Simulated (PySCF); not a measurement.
# tetrahydrothiopyran-4-one: NMR shifts, electronic excitations and K edges in gas and solvents, part 2 of 2

PySCF 2.14.0. Atoms count from 0. The steps go on from the part before.

## 6. Ultraviolet spectrum: PBE0/def2-SVPD in benzene

What the job is given:

```
{"job": {"kind": "uv", "xc": "PBE0", "basis": "def2-SVPD", "solvent": "benzene", "nstates": 6, "ntriplets": 0}, "charge": 0, "multiplicity": 1}
O      0.295890     1.928919     1.706946
C      0.182144     1.218127     0.738264
C     -1.177171     0.802375     0.210223
C     -1.310476    -0.703609    -0.003678
S     -0.081293    -1.356153    -1.163630
C      1.382835    -0.794048    -0.255420
C      1.390858     0.715359    -0.027319
H     -1.933031     1.170609     0.920469
H     -1.330482     1.313230    -0.756602
H     -2.295311    -0.950935    -0.426264
H     -1.224533    -1.241396     0.955590
H      2.252911    -1.101250    -0.854057
H      1.441843    -1.333378     0.704944
H      2.285956     1.027262     0.532036
H      1.399930     1.222432    -1.007927
```

Method: TDDFT PBE0/def2-SVPD, vertical, IEF-PCM benzene (non-equilibrium linear response), core orbitals frozen in the response.

Output:

```text
coarse grid: 13104 points
cycle   1  E = -667.8301467178  dE =  8.794e-01  |g| = 7.210e-01  |ddm| = 5.274e+00
cycle   2  E = -667.5238677856  dE =  3.063e-01  |g| = 1.451e+00  |ddm| = 2.725e+00
cycle   3  E = -667.9359262342  dE = -4.121e-01  |g| = 1.200e-01  |ddm| = 2.032e+00
cycle   4  E = -667.9389862992  dE = -3.060e-03  |g| = 5.166e-02  |ddm| = 2.344e-01
cycle   5  E = -667.9396217036  dE = -6.354e-04  |g| = 1.108e-02  |ddm| = 9.853e-02
cycle   6  E = -667.9396519833  dE = -3.028e-05  |g| = 3.410e-03  |ddm| = 2.715e-02
cycle   7  E = -667.9396546050  dE = -2.622e-06  |g| = 8.401e-04  |ddm| = 6.109e-03
final grid: 121976 points
cycle   8  E = -668.0212742750  dE = -2.134e-05  |g| = 1.223e-02  |ddm| = 1.264e-01
cycle   9  E = -668.0211999925  dE =  7.428e-05  |g| = 2.261e-02  |ddm| = 4.071e-02
cycle  10  E = -668.0213060124  dE = -1.060e-04  |g| = 2.184e-03  |ddm| = 2.708e-02
cycle  11  E = -668.0213070315  dE = -1.019e-06  |g| = 2.729e-04  |ddm| = 3.031e-03
cycle  12  E = -668.0213070504  dE = -1.891e-08  |g| = 7.923e-05  |ddm| = 8.911e-04
cycle  13  E = -668.0213070519  dE = -1.503e-09  |g| = 2.266e-05  |ddm| = 2.030e-04
cycle  14  E = -668.0213070520  dE = -1.473e-10  |g| = 3.276e-06  |ddm| = 5.462e-05
converged SCF energy = -668.0213070520

Static polarisability (au): isotropic 92.219, principal 75.436 96.071 105.150

Singlet excitations
state   eV       nm        f      main configurations
  1   4.3494    285.1   0.00017   H-1->L 0.97
  2   4.8047    258.0   0.00948   H->L 1.00
  3   5.5457    223.6   0.00056   H->L+1 0.95
  4   6.3712    194.6   0.08198   H->L+2 0.84, H->L+4 0.10
  5   6.5882    188.2   0.03489   H->L+3 0.94
  6   6.8688    180.5   0.01033   H->L+4 0.83, H->L+2 0.09
```

It took 38 s on 1 thread of Intel Xeon Platinum 8259CL at 2.50GHz, shared host; peak memory 0.97 GiB.

This run: HOMO -6.71 eV, LUMO -0.79 eV; lowest singlet 4.35 eV.

## 7. Ultraviolet spectrum: PBE0/def2-SVPD in methanol

Same as in step 6 but for these lines:

```diff
@@ -1,2 +1,2 @@
-{"job": {"kind": "uv", "xc": "PBE0", "basis": "def2-SVPD", "solvent": "benzene", "nstates": 6, "ntriplets": 0}, "charge": 0, "multiplicity": 1}
+{"job": {"kind": "uv", "xc": "PBE0", "basis": "def2-SVPD", "solvent": "methanol", "nstates": 6, "ntriplets": 0}, "charge": 0, "multiplicity": 1}
 O      0.295890     1.928919     1.706946
```

Level: TDDFT PBE0/def2-SVPD, vertical, IEF-PCM methanol (non-equilibrium linear response), core orbitals frozen in the response.

Output:

```text
coarse grid: 13104 points
cycle   1  E = -667.8416965272  dE =  8.680e-01  |g| = 7.101e-01  |ddm| = 5.275e+00
cycle   2  E = -667.5770293832  dE =  2.647e-01  |g| = 1.375e+00  |ddm| = 2.490e+00
cycle   3  E = -667.9427944710  dE = -3.658e-01  |g| = 1.115e-01  |ddm| = 1.761e+00
cycle   4  E = -667.9454420799  dE = -2.648e-03  |g| = 4.670e-02  |ddm| = 2.147e-01
cycle   5  E = -667.9459659089  dE = -5.238e-04  |g| = 9.516e-03  |ddm| = 8.667e-02
cycle   6  E = -667.9459878126  dE = -2.190e-05  |g| = 2.978e-03  |ddm| = 2.289e-02
cycle   7  E = -667.9459898228  dE = -2.010e-06  |g| = 7.066e-04  |ddm| = 5.180e-03
final grid: 121976 points
cycle   8  E = -668.0275831734  dE = -2.264e-05  |g| = 1.192e-02  |ddm| = 1.260e-01
cycle   9  E = -668.0275204197  dE =  6.275e-05  |g| = 2.119e-02  |ddm| = 3.898e-02
cycle  10  E = -668.0276137012  dE = -9.328e-05  |g| = 2.083e-03  |ddm| = 2.508e-02
cycle  11  E = -668.0276146260  dE = -9.248e-07  |g| = 2.396e-04  |ddm| = 2.820e-03
cycle  12  E = -668.0276146398  dE = -1.383e-08  |g| = 7.932e-05  |ddm| = 7.834e-04
cycle  13  E = -668.0276146414  dE = -1.563e-09  |g| = 1.971e-05  |ddm| = 1.953e-04
cycle  14  E = -668.0276146415  dE = -1.091e-10  |g| = 2.907e-06  |ddm| = 5.321e-05
converged SCF energy = -668.0276146415

Static polarisability (au): isotropic 111.327, principal 94.324 114.181 125.476

Singlet excitations
state   eV       nm        f      main configurations
  1   4.4291    279.9   0.00016   H-1->L 0.97
  2   4.8019    258.2   0.00981   H->L 1.00
  3   5.6088    221.1   0.00037   H->L+1 0.95
  4   6.3735    194.5   0.07833   H->L+2 0.87
  5   6.6572    186.2   0.03815   H->L+3 0.87, H->L+4 0.09
  6   6.9411    178.6   0.00046   H-2->L 0.71, H->L+4 0.24
```

Wall time 37 s (1 thread of Intel Xeon Platinum 8259CL at 2.50GHz, shared host); peak memory 0.99 GiB.

This run: HOMO -6.68 eV, LUMO -0.77 eV; lowest singlet 4.43 eV.

## 8. Core excitations: BHandHLYP/def2-SVPD+aug-pcX-1+pcseg-1

Same as in step 7 but for these lines:

```diff
@@ -1,2 +1,2 @@
-{"job": {"kind": "uv", "xc": "PBE0", "basis": "def2-SVPD", "solvent": "methanol", "nstates": 6, "ntriplets": 0}, "charge": 0, "multiplicity": 1}
+{"job": {"kind": "xas", "xc": "BHandHLYP", "basis": {"default": "aug-pcX-1", "H": "pcseg-1", "S": "def2-SVPD"}}, "charge": 0, "multiplicity": 1}
 O      0.295890     1.928919     1.706946
```

Method: core-valence-separated TDA BHandHLYP/aug-pcX-1 H:pcseg-1 S:def2-SVPD, K edges, non-relativistic, gas phase.

Output:

```text
coarse grid: 13104 points
cycle   1  E = -668.2500619929  dE =  1.123e+00  |g| = 7.694e-01  |ddm| = 5.184e+00
cycle   2  E = -668.1026188401  dE =  1.474e-01  |g| = 1.233e+00  |ddm| = 1.786e+00
cycle   3  E = -668.3760841451  dE = -2.735e-01  |g| = 6.635e-02  |ddm| = 1.165e+00
cycle   4  E = -668.3770596544  dE = -9.755e-04  |g| = 3.879e-02  |ddm| = 2.076e-01
cycle   5  E = -668.3774310759  dE = -3.714e-04  |g| = 5.768e-03  |ddm| = 7.650e-02
cycle   6  E = -668.3774413549  dE = -1.028e-05  |g| = 2.202e-03  |ddm| = 1.683e-02
cycle   7  E = -668.3774428432  dE = -1.488e-06  |g| = 9.810e-04  |ddm| = 5.698e-03
final grid: 121976 points
cycle   8  E = -668.4452048064  dE = -7.961e-05  |g| = 2.885e-03  |ddm| = 6.949e-02
cycle   9  E = -668.4452044978  dE =  3.086e-07  |g| = 2.844e-03  |ddm| = 1.025e-02
cycle  10  E = -668.4452060284  dE = -1.531e-06  |g| = 7.914e-04  |ddm| = 4.466e-03
cycle  11  E = -668.4452061311  dE = -1.027e-07  |g| = 2.310e-04  |ddm| = 9.076e-04
cycle  12  E = -668.4452061417  dE = -1.059e-08  |g| = 3.425e-05  |ddm| = 4.018e-04
cycle  13  E = -668.4452061421  dE = -3.588e-10  |g| = 1.134e-05  |ddm| = 8.125e-05
converged SCF energy = -668.4452061421

C K edge
   eV          f      from atoms
  283.341   0.07987   C1
  285.020   0.00274   C6 C2
  285.025   0.00001   C2 C6
  285.748   0.05468   C5 C3
  285.755   0.04795   C3 C5
  286.106   0.01644   C6 C2
  286.107   0.01719   C2 C6
  286.384   0.00397   C3
  286.385   0.00461   C5
  286.533   0.01057   C2 C6
  286.533   0.04562   C6 C2
  286.978   0.00463   C6 C2
  286.981   0.01014   C2 C6
  286.993   0.00850   C5 C3
  286.994   0.04902   C3 C5
  287.095   0.02800   C3
  287.099   0.02075   C5
  287.433   0.00172   C2 C6
  287.434   0.00917   C6 C2
  287.710   0.00153   C2 C6
  287.713   0.00183   C6 C2
  287.829   0.00640   C6 C5 C2
  287.831   0.00061   C3
  287.832   0.00114   C5 C2

O K edge
   eV          f      from atoms
  528.461   0.05165   O0
  533.700   0.00034   O0
  534.326   0.00085   O0
  534.395   0.00184   O0
  534.715   0.00023   O0
  534.792   0.00226   O0
  535.255   0.00272   O0
  535.380   0.00227   O0
```

Wall time 41 s (1 thread of Intel Xeon Platinum 8259CL at 2.50GHz, shared host); peak memory 1.1 GiB.

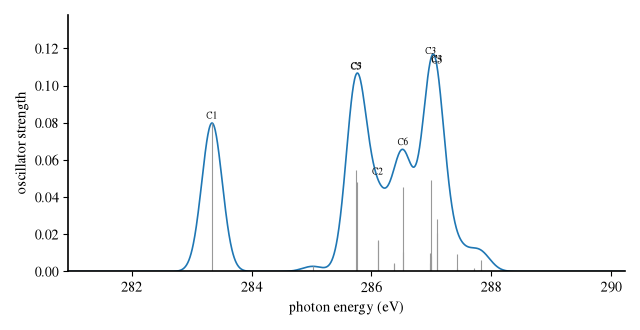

The C K edge. Lines are broadened to a width of 0.40 eV (Gaussian).

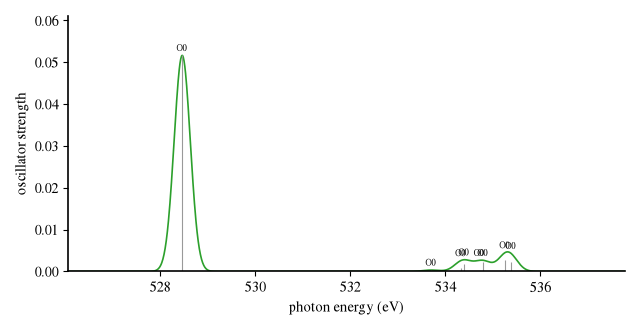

The O K edge. Lines are broadened to a width of 0.40 eV (Gaussian).

## 9. Side by side: NMR shifts

Shifts (ppm), means over like atoms, with basis size and wall time:

| run | C1 | C2 | C3 | H9 | H7 | O0 | S4 | functions | time |
| --- | --- | --- | --- | --- | --- | --- | --- | --- | --- |
| PBE0/pcSseg-1 in benzene | 213.8 | 47.2 | 36.1 | 2.79 | 2.41 | 674.6 | -27 | 166 | 31 s |
| PBE0/pcSseg-1 in methanol | 218.6 | 48.1 | 36.5 | 2.91 | 2.47 | 649.6 | -36 | 166 | 28 s |

The continuum's effect on the ground state:

| solvent | ε | polarisation energy (Eh) | μ (D) |
| --- | --- | --- | --- |
| benzene | 2.27 | -0.0054 | 1.53 |
| methanol | 32.61 | -0.0125 | 1.68 |

## 10. Side by side: electronic excitations

Excitations and ground-state properties, with basis size and wall time:

| run | lowest singlet (eV) | brightest (eV) | f | gap (eV) | α (Å³) | μ (D) | functions | time |
| --- | --- | --- | --- | --- | --- | --- | --- | --- |
| PBE0/def2-SVPD | 4.29 | 6.38 | 0.053 | 5.94 | 11.82 | 1.50 | 214 | 51 s |
| PBE0/def2-SVPD in benzene | 4.35 | 6.37 | 0.082 | 5.92 | 13.67 | 1.66 | 214 | 38 s |
| PBE0/def2-SVPD in methanol | 4.43 | 6.37 | 0.078 | 5.91 | 16.50 | 1.82 | 214 | 37 s |

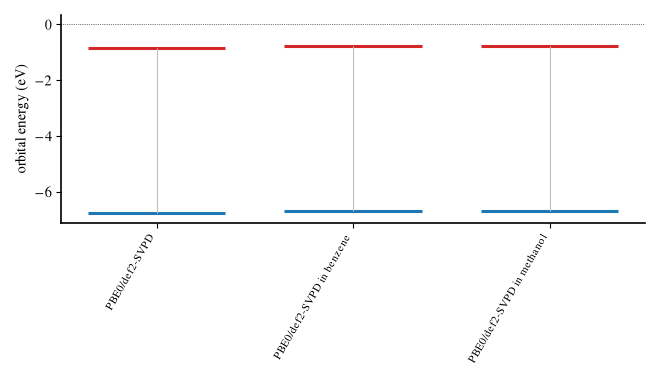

HOMO (blue) and LUMO (red) run by run.

The continuum's effect on the ground state:

| solvent | ε | polarisation energy (Eh) | μ (D) |
| --- | --- | --- | --- |
| benzene | 2.27 | -0.0058 | 1.66 |
| methanol | 32.61 | -0.0138 | 1.82 |

## 11. Results

The summary covers parts 1 to 2.

```
                                                                        quantity                                                  value
                                                                     point group                                                     Cs
                                            rotational constants (main isotopes)                                   3.98, 1.82, 1.36 GHz
¹³C shifts against TMS (PBE0/pcSseg-1, benzene, means over atoms taken as alike)                                  213.8, 47.2, 36.1 ppm
 ¹H shifts against TMS (PBE0/pcSseg-1, benzene, means over atoms taken as alike)                                         2.79, 2.41 ppm
                                 ¹⁷O shifts against H2O (PBE0/pcSseg-1, benzene)                                              674.6 ppm
                                 ³³S shifts against CS2 (PBE0/pcSseg-1, benzene)                                                -27 ppm
                                                 lowest singlet (PBE0/def2-SVPD)                            4.29 eV (289 nm), f = 0.000
                                        brightest single state of those computed                            state 4, 6.38 eV, f = 0.053
                                           surface potential, least and greatest                                     -1.62 V and 1.11 V
                                                                        C K edge  first line 283.34 eV, strongest 283.34 eV (f = 0.080)
                                                                        O K edge  first line 528.46 eV, strongest 528.46 eV (f = 0.052)
                                                        range of the shift of O0                                     649.6 to 674.6 ppm
                                                     range of the lowest singlet                                        4.29 to 4.43 eV
```

Relaxing lowered the energy by 0.118 eV in 7 steps; the close pair that moved most is C2–H8, from 1.069 to 1.104 Å. No frequency check was run at this level, so the end point may be a saddle. The most deshielded carbon is C1 (ketone carbonyl carbon), at 213.8 ppm: the double bond to the heteroatom, with no lone-pair donor beside it, deshields it most. At PBE0/pcSseg-1: Shielding is most anisotropic at O0 (span 1197 ppm, paramagnetic term -734 ppm). The first singlet state (HOMO−1→LUMO 0.96) lies at 4.29 eV and is dark; of the 6 states computed, the strongest absorption comes from state 4 at 6.38 eV. At PBE0/def2-SVPD, counted by nearest atom on the grid, the HOMO lies on S4 77 %, the LUMO on C1 41 %; O0 28 %. At the C edge the strongest single line lifts a 1s electron of C1 into several orbitals, led by LUMO (weight 0.47), and it is the first line. At the O edge the strongest single line lifts a 1s electron of O0 into several orbitals, led by LUMO (weight 0.50), and it is the first line. Absolute edge energies from this method are off by several eV; spacings are better. In ppm, O0 moves most: its shift spreads over 25.0 ppm, from 649.6 (PBE0/pcSseg-1 in methanol) to 674.6 (PBE0/pcSseg-1 in benzene). The lowest singlet runs from 4.29 eV (PBE0/def2-SVPD) to 4.43 eV (PBE0/def2-SVPD in methanol), while the orbital gap spans 5.91 to 5.94 eV. The lowest state need not be the same one in every run.
